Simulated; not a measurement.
```xyz
11
Lattice="5.7607 0.0050 -0.0029 -0.5275 5.8466 0.0341 -1.4843 -0.9264 6.6459" Properties=species:S:1:pos:R:3 pbc="T T T"
Hf    3.5658    1.9949    2.3367
Hf    0.5362    2.1009    3.9624
Pd    3.9042   -0.0043    5.6409
Pd    0.4456    4.9498    2.4142
Se    2.0523    1.4944    6.2402
Se    2.4066    4.0825    3.5487
Br    4.1617    5.6554    1.0519
Br   -0.4152    4.0015    5.7576
O     4.5038    1.1491    3.9299
O     1.7546    1.0574    2.7229
O    -0.4225    3.0696    2.4575
```

Space group P1; a cell that goes back to a database of computed crystals (as listed there, or changed since), not necessarily the ambient phase; a generated structure, not necessarily the stable one.

Theory: DFT PBE, scalar-relativistic, plane waves, PAW.

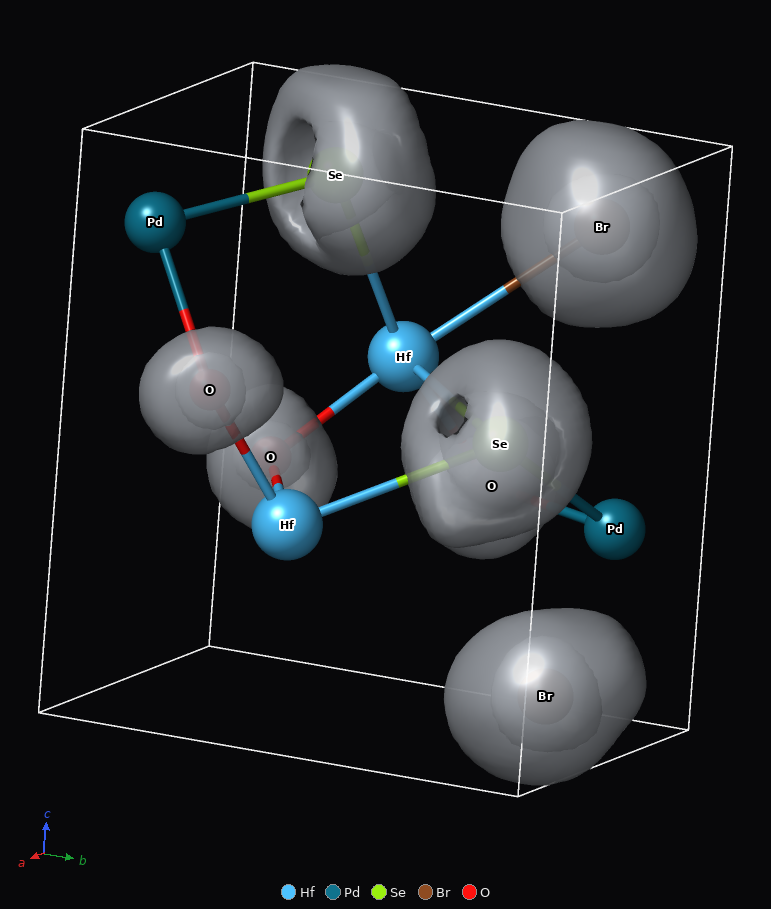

Hf2Pd2Se2Br2O3. Isosurface of the electron localisation function at 0.75 (grey), seen slightly off an axis. Core shells and regions of very low density are left out. Sticks mark near contacts.

Core electrons are frozen (PAW), and the valence fields are smoothed inside the atomic spheres.

What do the ELF domains correspond to?

The surface consists of two regions wrapped around Br (the valence shell of each), three regions wrapped around O (the valence shell of each) and two regions wrapped around Se (the valence shell of each), counted in one cell of 11 atoms. Regions shared between cells count once. Along the contacts the grid gives the following. Hf–O (2.03 Å): the ELF peaks at about 0.80 in the valence shell of O, 0.6 Å from its nucleus, and drops to about 0.20 between the two atoms: no localised pair shows between them. Pd–O (2.07 Å): the ELF peaks at about 0.80 in the valence shell of O, 0.6 Å from its nucleus, and is about 0.15 at the midpoint: no shared electron pair shows on this line.

Timing: the PBE single point behind this (11 atoms in its input) took 9.7 min of wall time on one thread of Intel Xeon 6975P-C (Granite Rapids), with a peak memory of 2.3 GiB. The command was `dft run input.yaml --threads 1 --pin off --max-ram 2816MiB --backend cpu --events-out ev --progress --plain --runs-dir out`. The host was shared, and the program was a development build.
